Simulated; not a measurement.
Input file:

```
crystal:
  lattice:
    - [3.6222162122, 0.0, 0.0]
    - [-1.8111081061, 3.1369312578, 0.0]
    - [0.0, 0.0, 19.5721698016]
  atoms:
    - { symbol: Pt, position: [0.0, 0.0, 0.2735410264] }
    - { symbol: S, position: [0.3333333333, 0.6666666667, 0.335791579] }
    - { symbol: Se, position: [0.6666666667, 0.3333333333, 0.2043718219] }
    - { symbol: C, position: [0.5, 0.6666666667, 0.4139638008], spin: 2.0 }
basis:
  ecutwfc: 420
kpoints:
  mp_grid: { grid: [9, 9, 1] }
hamiltonian:
  xc: pbe
  dispersion: d3bj
scf:
  occupations: { method: gaussian, width: 0.05 }
output:
  forces: true
  eigenvalues: true
  populations: true
  write_density: true
  write_potential: true
  elf: true
  volumetric_format: npy
magnetization:
  spin_polarized: true
efield:
  axis: 3
  dipole_correction: true
  ramp_width: 0.04
```

Run with:

```sh
dft run input.yaml --threads 1 --pin off --max-ram 3072MiB --backend cpu --events-out ev --progress --plain --runs-dir out
```

Not relaxed (largest force 1.3 eV/Å); the program warned that a starting moment wasn't kept; spin-polarised.

The calculation used DFT PBE+D3(BJ), scalar-relativistic, plane waves, PAW.

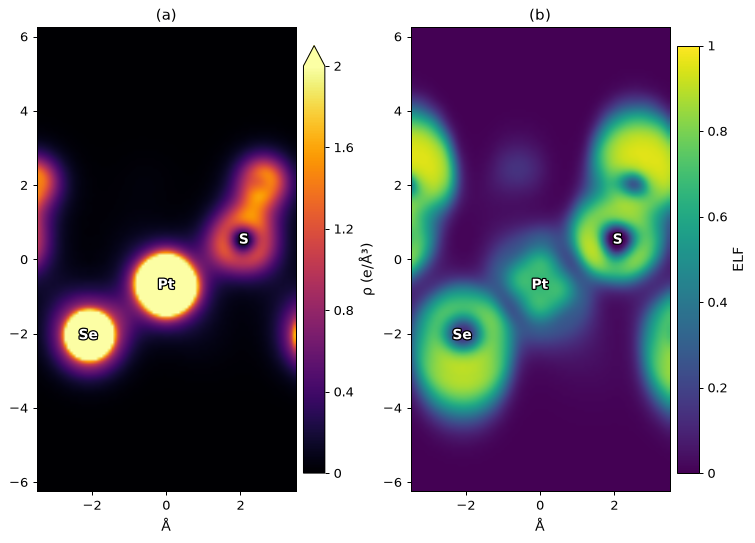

PtCSeS (slab). (a) valence pseudo-density; (b) electron localisation function on the (110) plane of the calculation cell, a cut from vacuum to vacuum.

In a PAW calculation such maps are meaningful between the atoms, not at the nuclei.

### What does the map show?

The section cuts through Pt, S and Se sites.
Atoms just off the plane (C, 0.3 Å away) can leave unmarked features too.
Pt–S (2.42 Å): the density is about 0.61 e/Å³ at the midpoint; the ELF peaks at about 0.90 in the valence shell of S, 0.8 Å from its nucleus, and is about 0.40 at the midpoint.
Pt–Se (2.49 Å): ρ at the midpoint is about 0.59 e/Å³; the ELF is about 0.45 at the midpoint.
The density dies away to nearly zero in the vacuum.
The features right at Pt lie inside the PAW spheres, where the map follows smoothed inner orbitals and isn't to be read closely.

The PBE+D3(BJ) single point behind this (4 atoms in its input) needed 59 s on one thread of Intel Xeon 6975P-C (Granite Rapids). The host was shared with other jobs. The program was a development build.
